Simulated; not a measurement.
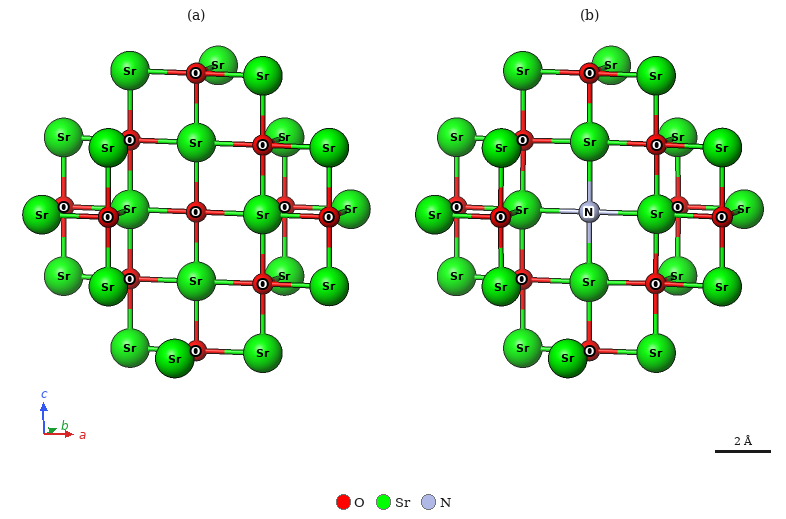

Left: perfect SrO. Right: the same region with one point defect, after relaxing the atoms in a supercell of 64 sites. A ball-and-stick model of the atoms within 6.0 Å of one point, in a slice 4.2 Å thick across the line of sight, seen from a free direction.

Theory: DFT, PBEsol, PAW, plane waves. (plane-wave cutoff 420 eV; k-point mesh 1 × 1 × 1; mesh shifted by (0.25, 0.25, 0.25); collinear spin) Fermi-Dirac smearing of 0.01 eV. The axes drawn are those of the host's conventional cell.

Q: What kind of defect was made?

A: An oxygen atom is replaced by nitrogen.

The charge state of the cell is 0.

Q: What does the relaxation do around it?

A: In the host the O atom has 6 Sr at 2.56 Å; the N atom ends with 6 Sr at 2.59 to 2.61 Å. Of the host's atoms, a strontium atom moves furthest from its site, by 0.05 Å. The cell's net moment is 1.00 μB.

The PBEsol relaxation behind this (64 atoms in its input) needed 14 s (wall time) on one NVIDIA GB300 GPU, with 8 threads of Arm Neoverse V2. The machine was shared, so the time is rough. The program was a development build.
